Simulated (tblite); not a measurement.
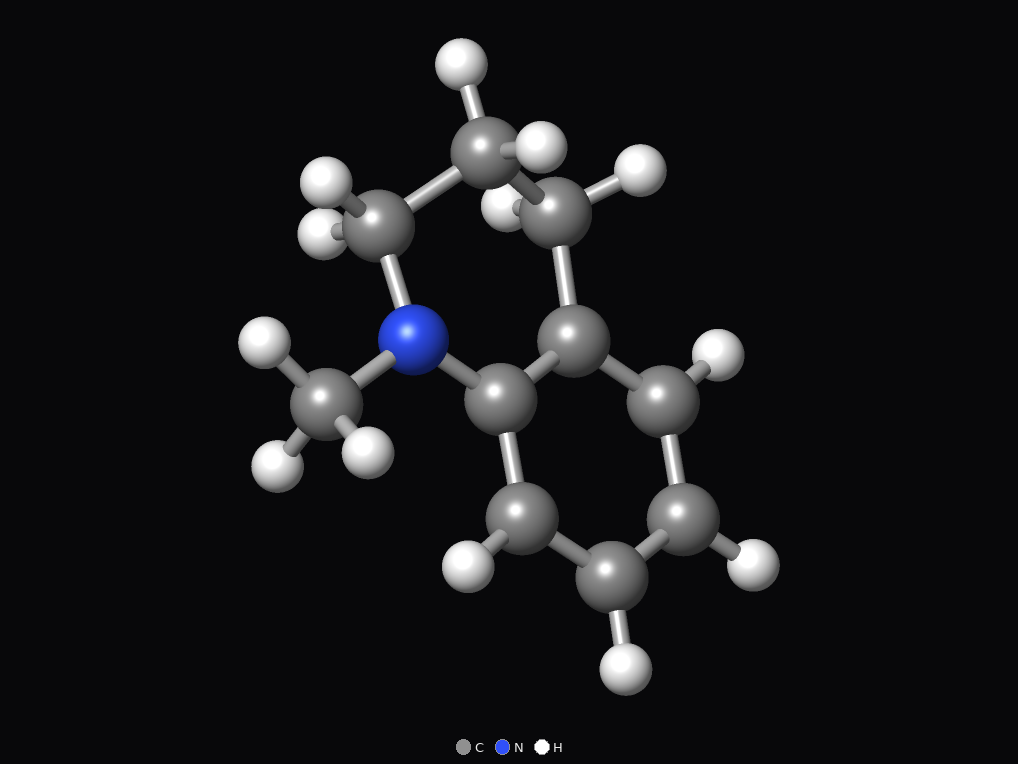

(Drawn from a calculation with tblite.)

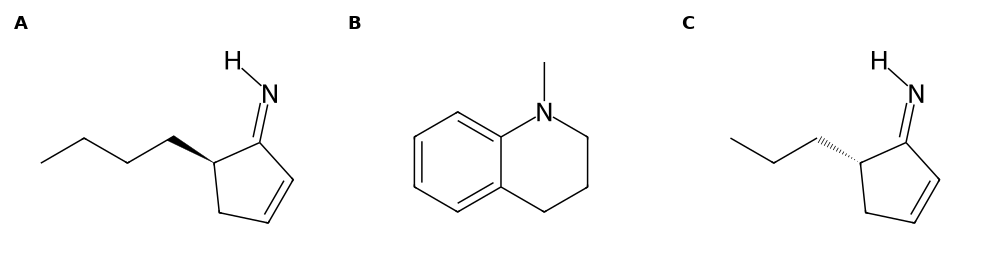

**The first picture shows one of the molecules drawn in the second. Which?**

B, `CN1CCCc2ccccc21`.

Run times: 3 timed runs behind this (inputs of 22 to 25 atoms) needed 2.6 to 5.4 s of wall time each, on 1 to 2 threads of AMD EPYC or Intel Xeon at 2.5 GHz. The hosts were shared with other jobs, which can slow a run.
